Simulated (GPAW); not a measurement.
Convergence calculation of CuH$_{2}$ (charge −1)

The run: convergence calculation of CuH$_{2}$, charge −1. Method and program: BP86/real-space grid, RKS, scalar-relativistic datasets (GPAW 26.7.0).

The geometry comes from this level: GFN2-xTB.

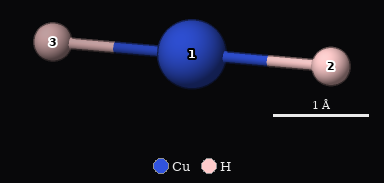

Figure 1. The input geometry (ball-and-stick view, seen at a tilt; atoms are numbered from 1 in the order of the input). Sticks mark near contacts. Bond lengths as drawn: Cu–H 1.55 Å.

Results in brief

- outcome: converged
- hardware: 1 thread of AMD EPYC (Zen 3), 189 GiB of memory available, shared host
- wall time: 11 min
- peak memory: 1.2 GiB

Notes

Further notes kept with the run: datasets made with stock radii, not tested.

The input (gs_conv.py)
```python
import numpy as np
from ase import Atoms
from ase.units import Debye
from gpaw import GPAW, setup_paths
from gpaw.atom.configurations import parameters
from gpaw.atom.generator import Generator

molecule = Atoms('CuHH',
    positions=[[  0.000160,   0.000090,   0.000010],
               [ -0.017570,  -0.021680,   1.552660],
               [  0.017410,   0.021590,  -1.552670]])
molecule.center(vacuum=5.0)

for symbol in ['Cu', 'H']:
    Generator(symbol, xcname='GGA_X_B88+GGA_C_P86', scalarrel=True, nofiles=True, txt=None).run(**parameters[symbol])
setup_paths.insert(0, '.')

energies, dipoles, levels = [], [], []
for nbands in [8, 9, 12, 17]:
    calc = GPAW(mode='fd',
                poissonsolver={'name': 'fd'},
                maxiter=120,
                h=0.2,
                occupations={'name': 'fermi-dirac', 'width': 0.01},
                charge=-1,
                eigensolver='rmm-diis',
                xc='GGA_X_B88+GGA_C_P86',
                txt=None,
                nbands=nbands)
    molecule.calc = calc
    energies.append(molecule.get_potential_energy())
    dipoles.append(np.linalg.norm(molecule.get_dipole_moment()) / Debye)
    levels.append(calc.get_homo_lumo())
    print(f'nbands = {nbands}: E = {energies[-1]:.4f} eV, dipole = {dipoles[-1]:.3f} D, HOMO = {levels[-1][0]:.3f} eV, {calc.get_number_of_iterations()} iterations')
```

Launched with:
```bash
python3 -u gs_conv.py | tee gs_conv.out
```

The program's output
```
nbands = 8: E = -9.3982 eV, dipole = 46.403 D, HOMO = 0.542 eV, 43 iterations
nbands = 9: E = -9.3982 eV, dipole = 46.403 D, HOMO = 0.542 eV, 42 iterations
nbands = 12: E = -9.3982 eV, dipole = 46.403 D, HOMO = 0.542 eV, 31 iterations
nbands = 17: E = -9.3982 eV, dipole = 46.403 D, HOMO = 0.542 eV, 29 iterations
```
